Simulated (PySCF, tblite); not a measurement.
# C₇H₁₀FGeN: geometry, infrared bands and NMR shifts

Wanted: the infrared bands and NMR shifts of C₇H₁₀FGeN (`[CH3][Ge@@H]([F])[NH]c1ccccc1`), by calculation.

The runs use tblite 0.8.0 and PySCF 2.14.0, with density-fitted response routines of our own; the level of theory stands in each step. All values are computed, except where a source is named. Atoms count from 0, in the outputs and in this text.

## 1. The starting structure

20 atoms, charge 0, multiplicity 1; geometry from: force field or distance geometry start.

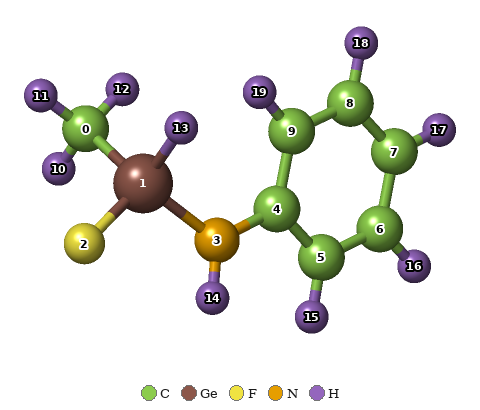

The starting geometry (carbon green, germanium brown, fluorine yellow, nitrogen amber, hydrogen purple), atoms numbered.

## 2. Optimising the geometry with GFN2-xTB

The job: settings as JSON, then the geometry in Å.

```
{"job": {"kind": "relax", "xc": "GFN2-xTB", "basis": "xTB"}, "charge": 0, "multiplicity": 1}
C     -2.755500     0.965600    -0.749900
Ge    -2.390600    -0.808000    -0.074500
F     -3.486000    -1.962000    -0.795500
N     -0.628200    -1.282100    -0.505000
C      0.538600    -0.586600    -0.031100
C      1.786600    -0.903900    -0.593600
C      2.946400    -0.235300    -0.169500
C      2.868600     0.752800     0.823300
C      1.630200     1.065700     1.383200
C      0.463700     0.405500     0.964400
H     -2.626700     0.975600    -1.851000
H     -3.815400     1.238300    -0.505600
H     -2.079800     1.703400    -0.273600
H     -2.567700    -0.837700     1.471100
H     -0.516100    -2.090700    -1.144200
H      1.869700    -1.664300    -1.343700
H      3.906100    -0.485400    -0.596800
H      3.755200     1.256300     1.148000
H      1.562200     1.833000     2.155300
H     -0.466300     0.670400     1.431200
```

The run is started by

```
OMP_NUM_THREADS=1 python probes_run.py task.json out
```

The driver reads the jobs from task.json and runs them one after another.

Output:

```text
step      E/eV     max force
  0    -808.17116    1.426
  1    -808.30015    0.903
  2    -808.36266    0.468
  3    -808.40774    0.563
  4    -808.43993    0.564
  5    -808.46198    0.449
  6    -808.48076    0.505
  7    -808.49726    0.452
  8    -808.50943    0.352
  9    -808.51910    0.281
 10    -808.52481    0.188
 11    -808.52888    0.166
 12    -808.53273    0.200
 13    -808.53636    0.221
 14    -808.53947    0.144
 15    -808.54160    0.092
 16    -808.54292    0.085
 17    -808.54407    0.116
 18    -808.54523    0.094
 19    -808.54622    0.068
 20    -808.54714    0.071
 21    -808.54823    0.110
 22    -808.54952    0.144
 23    -808.55079    0.122
 24    -808.55185    0.063
 25    -808.55274    0.073
 26    -808.55366    0.074
 27    -808.55458    0.089
 28    -808.55541    0.078
 29    -808.55623    0.094
 30    -808.55726    0.140
 31    -808.55849    0.136
 32    -808.55963    0.113
 33    -808.56043    0.066
 34    -808.56100    0.065
 35    -808.56154    0.085
 36    -808.56204    0.070
 37    -808.56236    0.045
 38    -808.56251    0.027
 39    -808.56261    0.031
 40    -808.56271    0.033
 41    -808.56283    0.034
 42    -808.56294    0.024
 43    -808.56304    0.022
 44    -808.56311    0.018
 45    -808.56316    0.018
 46    -808.56322    0.016
 47    -808.56329    0.019
 48    -808.56337    0.026
 49    -808.56345    0.030
 50    -808.56352    0.023
 51    -808.56356    0.014
 52    -808.56359    0.015
 53    -808.56361    0.019
 54    -808.56365    0.020
 55    -808.56368    0.015
 56    -808.56371    0.015
 57    -808.56374    0.013
 58    -808.56378    0.019
 59    -808.56382    0.020
 60    -808.56387    0.016
 61    -808.56391    0.017
 62    -808.56394    0.014
 63    -808.56398    0.015
 64    -808.56402    0.018
 65    -808.56406    0.016
 66    -808.56412    0.018
 67    -808.56419    0.020
 68    -808.56428    0.031
 69    -808.56437    0.032
 70    -808.56445    0.025
 71    -808.56454    0.024
 72    -808.56468    0.028
 73    -808.56486    0.029
 74    -808.56501    0.030
 75    -808.56510    0.020
 76    -808.56517    0.022
 77    -808.56526    0.024
 78    -808.56540    0.030
 79    -808.56556    0.029
 80    -808.56567    0.018
 81    -808.56573    0.014
 82    -808.56580    0.021
 83    -808.56589    0.030
 84    -808.56601    0.030
 85    -808.56609    0.018
 86    -808.56614    0.011
 87    -808.56616    0.009
```

The steps of the relaxation: (not every step is listed)

| step | energy from step 0 (eV) | largest force (eV/Å) |
| --- | --- | --- |
| 0 | 0.0000 | 1.4261 |
| 1 | -0.1290 | 0.9034 |
| 2 | -0.1915 | 0.4683 |
| 3 | -0.2366 | 0.5630 |
| 4 | -0.2688 | 0.5641 |
| 5 | -0.2908 | 0.4488 |
| 6 | -0.3096 | 0.5045 |
| 7 | -0.3261 | 0.4517 |
| 8 | -0.3383 | 0.3519 |
| 15 | -0.3704 | 0.0918 |
| 22 | -0.3784 | 0.1440 |
| 29 | -0.3851 | 0.0941 |
| 36 | -0.3909 | 0.0701 |
| 43 | -0.3919 | 0.0220 |
| 50 | -0.3924 | 0.0228 |
| 57 | -0.3926 | 0.0131 |
| 64 | -0.3929 | 0.0176 |
| 71 | -0.3934 | 0.0242 |
| 78 | -0.3942 | 0.0300 |
| 82 | -0.3946 | 0.0210 |
| 83 | -0.3947 | 0.0305 |
| 84 | -0.3949 | 0.0302 |
| 85 | -0.3949 | 0.0180 |
| 86 | -0.3950 | 0.0114 |
| 87 | -0.3950 | 0.0093 |

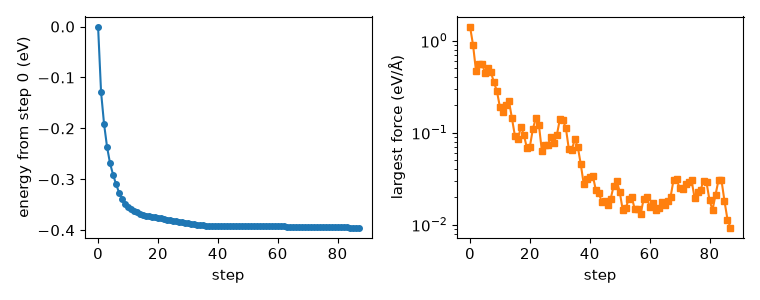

Energy and force, step by step.

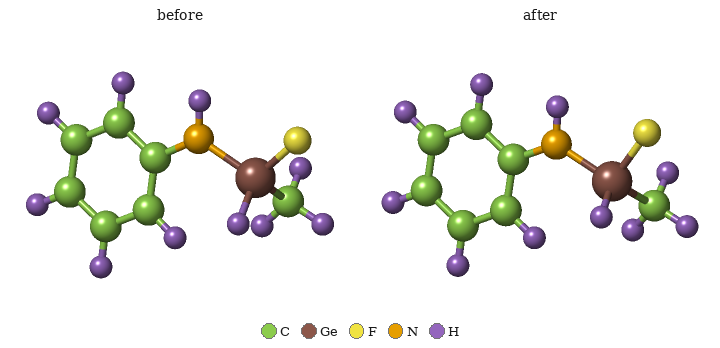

Before and after, at one scale.

Distances of close pairs at the start and the end, largest changes first:

```csv
bond,before (Å),after (Å),change (Å)
N3–C4,1.439,1.381,-0.057
Ge1–N3,1.875,1.820,-0.055
C0–Ge1,1.933,1.976,+0.043
Ge1–H13,1.556,1.514,-0.042
C0–H11,1.121,1.086,-0.036
N3–H14,1.037,1.010,-0.026
C8–C9,1.404,1.380,-0.024
C5–C6,1.404,1.381,-0.023
```

The final coordinates are the input of the step that follows.

## 3. Harmonic vibrations with GFN2-xTB

The job: settings as JSON, then the geometry in Å.

```
{"job": {"kind": "ir", "xc": "GFN2-xTB", "basis": "xTB"}, "charge": 0, "multiplicity": 1}
C     -2.954754     1.012851    -0.726122
Ge    -2.321464    -0.722096    -0.023434
F     -3.126662    -1.954804    -0.978614
N     -0.600190    -1.151493    -0.428316
C      0.571502    -0.546459    -0.016625
C      1.804038    -0.945503    -0.534221
C      2.968202    -0.332030    -0.114944
C      2.930247     0.686566     0.822670
C      1.710312     1.085078     1.344255
C      0.543632     0.475681     0.930058
H     -2.873020     0.996954    -1.810249
H     -3.994133     1.175955    -0.457888
H     -2.359177     1.835768    -0.344456
H     -2.691686    -1.119720     1.389937
H     -0.463327    -1.903975    -1.088556
H      1.840564    -1.742003    -1.264646
H      3.914334    -0.654850    -0.524046
H      3.842284     1.163867     1.146495
H      1.667716     1.875569     2.079492
H     -0.413569     0.775322     1.341639
```

Output:

```text
mode    cm-1     km/mol
  1      39.6      0.43
  2      45.0      1.18
  3      54.9      3.53
  4      88.9      4.38
  5     145.8      4.99
  6     168.6     10.27
  7     175.1     14.25
  8     220.6      7.76
  9     291.7     16.63
 10     373.9     16.93
 11     403.6     83.65
 12     470.1    134.85
 13     473.8      2.84
 14     524.9      5.67
 15     560.8     24.14
 16     584.5     21.13
 17     608.4     82.11
 18     619.3    158.43
 19     654.5      0.23
 20     663.4     25.76
 21     751.1     36.83
 22     775.1     91.16
 23     793.9    121.29
 24     854.0      1.30
 25     860.3     41.08
 26     868.9      0.84
 27     918.3      0.05
 28     922.3      0.02
 29     985.9      2.38
 30    1083.0      0.03
 31    1118.3      2.37
 32    1179.2      0.94
 33    1186.1      2.64
 34    1197.4     34.04
 35    1290.6     26.43
 36    1306.4     19.63
 37    1317.5    262.55
 38    1337.4     46.02
 39    1436.1      1.25
 40    1439.0      2.55
 41    1450.0      6.48
 42    1484.5    159.50
 43    1584.2      4.98
 44    1607.4    139.53
 45    1863.4    397.43
 46    3014.4     11.00
 47    3019.8     88.08
 48    3031.5      7.04
 49    3038.0     12.42
 50    3064.7     28.17
 51    3076.7     15.12
 52    3081.7     76.13
 53    3097.2     58.63
 54    3412.3      4.12
```

Which atoms move in the most intense modes:

```
cm⁻¹  km/mol                                  atoms
 470   134.8                      F2 76 %, Ge1 19 %
 619   158.4                               H13 71 %
 775    91.2  H12 45 %, H11 21 %, C0 17 %, H10 10 %
 794   121.3  H10 36 %, H11 27 %, C0 16 %, H13 12 %
1318   262.6    C4 23 %, N3 20 %, C5 14 %, H16 12 %
1484   159.5              C4 26 %, C6 13 %, C8 12 %
1607   139.5     C9 23 %, C6 21 %, C5 19 %, C8 19 %
1863   397.4                               H13 98 %
```

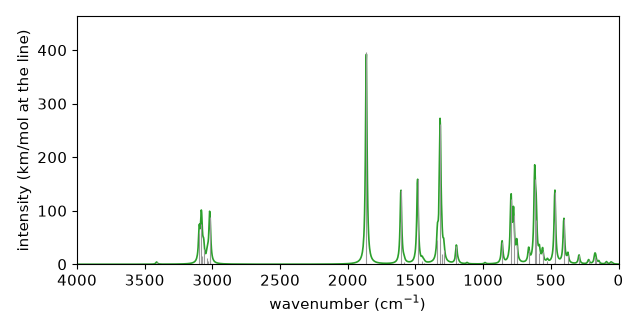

The infrared spectrum from these modes, unscaled. Lines are broadened to a width of 14 cm⁻¹ (Lorentzian).

## 4. Nuclear shieldings: PBE0/pcSseg-1

Settings changed since step 3:

```diff
@@ -1,2 +1,2 @@
-{"job": {"kind": "ir", "xc": "GFN2-xTB", "basis": "xTB"}, "charge": 0, "multiplicity": 1}
+{"job": {"kind": "nmr", "xc": "PBE0", "basis": "pcSseg-1"}, "charge": 0, "multiplicity": 1}
 C     -2.954754     1.012851    -0.726122
```

With the program's defaults for keys left out, this is: GIAO PBE0/pcSseg-1 NMR shielding, non-relativistic, gas phase.

Output:

```text
coarse grid: 78816 points
cycle   1  E = -2503.2482884276  dE =  8.254e-01  |g| = 1.147e+00  |ddm| = 4.462e+00
cycle   2  E = -2503.0902776443  dE =  1.580e-01  |g| = 1.518e+00  |ddm| = 1.769e+00
cycle   3  E = -2503.4007119735  dE = -3.104e-01  |g| = 2.250e-01  |ddm| = 1.115e+00
cycle   4  E = -2503.4079684606  dE = -7.256e-03  |g| = 7.548e-02  |ddm| = 1.984e-01
cycle   5  E = -2503.4088414744  dE = -8.730e-04  |g| = 2.057e-02  |ddm| = 7.146e-02
cycle   6  E = -2503.4089442206  dE = -1.027e-04  |g| = 5.784e-03  |ddm| = 2.484e-02
cycle   7  E = -2503.4089527264  dE = -8.506e-06  |g| = 1.181e-03  |ddm| = 6.647e-03
final grid: 167816 points
cycle   8  E = -2503.4089200677  dE =  2.415e-07  |g| = 1.624e-03  |ddm| = 3.821e-03
cycle   9  E = -2503.4089190569  dE =  1.011e-06  |g| = 2.535e-03  |ddm| = 3.873e-03
cycle  10  E = -2503.4089207284  dE = -1.671e-06  |g| = 2.970e-04  |ddm| = 2.494e-03
cycle  11  E = -2503.4089207520  dE = -2.357e-08  |g| = 4.132e-05  |ddm| = 3.056e-04
cycle  12  E = -2503.4089207523  dE = -3.329e-10  |g| = 1.257e-05  |ddm| = 4.784e-05
converged SCF energy = -2503.4089207523

GIAO shielding tensors (ppm)
atom      isotropic    diamagn.    paramagn.     s11        s22        s33       span
  0 C      182.701     253.892     -71.191    173.497    177.800    196.807     23.310
  1 Ge    1264.076    2754.409   -1490.333   1149.677   1280.931   1361.619    211.942
  2 F      393.058     474.284     -81.227    359.477    392.850    426.845     67.368
  3 N      182.250     333.825    -151.575    140.763    159.557    246.431    105.669
  4 C       34.381     251.815    -217.434    -55.945     11.283    147.806    203.750
  5 C       67.655     254.145    -186.490    -21.291     64.674    159.584    180.875
  6 C       50.789     253.106    -202.317    -60.911     37.624    175.655    236.566
  7 C       65.138     254.359    -189.221    -38.597     54.750    179.262    217.859
  8 C       52.298     252.174    -199.876    -58.364     39.269    175.991    234.356
  9 C       71.514     258.193    -186.679    -16.869     70.346    161.064    177.932
 10 H       30.875      30.320       0.555     26.252     28.138     38.234     11.981
 11 H       30.876      26.562       4.314     26.324     27.339     38.965     12.641
 12 H       30.697      33.267      -2.570     24.848     29.682     37.561     12.713
 13 H       25.328      28.080      -2.752     19.093     19.967     36.923     17.830
 14 H       28.475      35.816      -7.341     19.216     29.434     36.775     17.558
 15 H       24.958      32.656      -7.698     20.881     24.467     29.527      8.647
 16 H       24.251      29.196      -4.945     21.008     24.762     26.983      5.975
 17 H       24.815      29.285      -4.470     21.590     26.069     26.785      5.194
 18 H       24.327      30.856      -6.529     20.967     24.415     27.598      6.631
 19 H       25.450      35.914     -10.465     20.553     24.054     31.742     11.190
```

It took 1.9 min on 1 thread of Arm Neoverse N1, shared host; peak memory 1.1 GiB.

The references, computed at this level on geometries of the same kind, shield at (ppm): 1H TMS 31.72, 13C TMS 186.9, 19F CFCl3 170.9, 15N NH3 267.7, 73Ge GeMe4 1331. Their shielding less the atom's gives the shift. The references are single molecules in the gas phase, so shifts against H2O, NH3, PH3, H3PO4 or CFCl3 are not on the usual liquid scales and can be off by tens of ppm. Atoms listed in one row are averaged.

```
        atoms                                environment  σ (ppm)  δ (ppm)
           C4           aromatic carbon bearing nitrogen     34.4    152.5
       C6, C8                                aromatic CH     51.5    135.4
           C7                                aromatic CH     65.1    121.8
       C5, C9                                aromatic CH     69.6    117.3
           C0                 methyl carbon bonded to Ge    182.7      4.2
     H16, H18                 hydrogen on an aromatic CH    24.29     7.43
          H17                 hydrogen on an aromatic CH    24.81     6.90
     H15, H19                 hydrogen on an aromatic CH    25.20     6.51
          H13  hydrogen on a germanium bonded to C, F, N    25.33     6.39
          H14       hydrogen on an aniline-type nitrogen    28.47     3.24
H10, H11, H12   hydrogen on a methyl carbon bonded to Ge    30.82     0.90
          Ge1             germanium bonded to C, F, N, H     1264       67
           F2                      fluorine bonded to Ge    393.1   -222.1
           N3                      aniline-type nitrogen    182.3     85.5
```

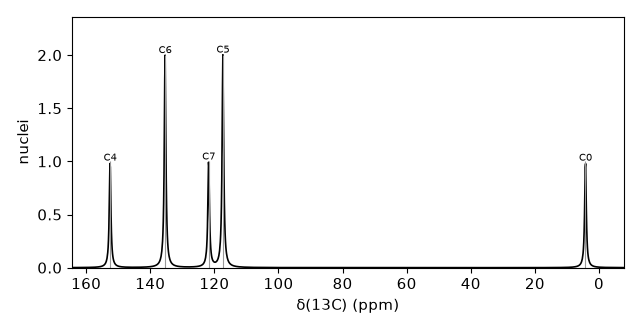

13C lines at the computed shifts, without couplings. Lines are broadened to a width of 0.59 ppm (Lorentzian).

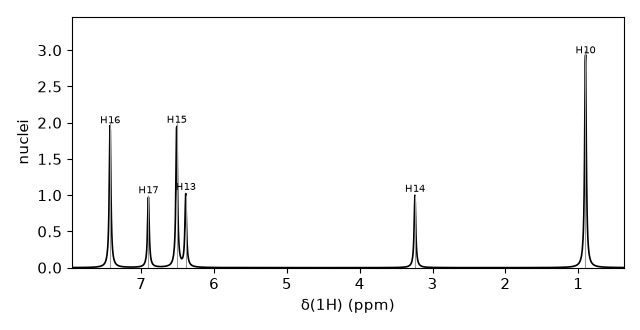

1H lines at the computed shifts, without couplings. Lines are broadened to a width of 0.03 ppm (Lorentzian).

Charges from the same density, by scheme (e):

| atoms | Mulliken | IAO | Hirshfeld | ESP fit |
| --- | --- | --- | --- | --- |
| C0 | -0.57 | -0.70 | -0.19 | -0.73 |
| Ge1 | 1.06 | 1.19 | 0.52 | 0.98 |
| F2 | -0.51 | -0.54 | -0.27 | -0.40 |
| N3 | -0.78 | -0.59 | -0.22 | -0.88 |
| C4 | 0.23 | 0.13 | 0.05 | 0.53 |
| C5, C9 | -0.14 | -0.21 | -0.08 | -0.36 |
| C6, C8 | -0.07 | -0.14 | -0.05 | -0.07 |
| C7 | -0.09 | -0.19 | -0.07 | -0.26 |

Hirshfeld charges:

C0 -0.19; Ge1 0.52; F2 -0.27; N3 -0.22; C4 0.05; C5 -0.08; C6 -0.05; C7 -0.07; C8 -0.05; C9 -0.08; H10 0.05; H11 0.05; H12 0.05; H13 -0.06; H14 0.12; H15 0.04; H16 0.05; H17 0.04; H18 0.05; H19 0.04

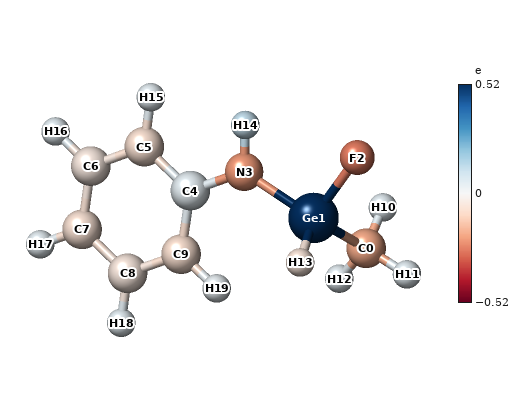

Hirshfeld charges, as colours on the atoms.

Mayer bond orders: C0–Ge1 0.98, Ge1–F2 0.79, Ge1–N3 0.80, N3–C4 1.02, C4–C5 1.36, C5–C6 1.48, C6–C7 1.42, C7–C8 1.43, C8–C9 1.47, C9–C4 1.33.

Ring of atoms C4, C5, C6, C7, C8, C9: NICS(0) -8.4, NICS(1) -10.3, NICS(1)zz -24.9 ppm (means of both faces).

## 5. Results

| quantity | value |
| --- | --- |
| strongest single infrared mode (GFN2-xTB) | 1863 cm⁻¹, 397 km/mol |
| zero-point energy (GFN2-xTB) | 92.4 kcal/mol |
| 13C shifts against TMS (PBE0/pcSseg-1, means over atoms taken as alike) | 152.5, 135.4, 121.8, 117.3, 4.2 ppm |
| 1H shifts against TMS (PBE0/pcSseg-1, means over atoms taken as alike) | 7.43, 6.90, 6.51, 6.39, 3.24, 0.90 ppm |
| 73Ge shifts against GeMe4 (PBE0/pcSseg-1) | 67 ppm |
| 19F shifts against CFCl3 (PBE0/pcSseg-1) | -222.1 ppm |
| 15N shifts against NH3 (PBE0/pcSseg-1) | 85.5 ppm |

Over 87 steps the energy fell by 0.395 eV; of the close pairs, N3–C4 changed most, 1.439 to 1.381 Å. No mode is imaginary among the 54: a minimum at this level. The strongest single mode, at 1863 cm⁻¹, moves mainly H13. GFN2-xTB is a fitted tight-binding method: band positions and strengths are rough. Its intensities can rank the bands wrongly. At PBE0/pcSseg-1: Shielding is most anisotropic at C6, C8 (span 235 ppm, paramagnetic term -201 ppm). NICS(1)zz of -25 ppm above the planar ring from C4 marks a diatropic (aromatic) ring current. Spin-orbit coupling is left out, which matters for shieldings and couplings at and beside the heavy atoms.
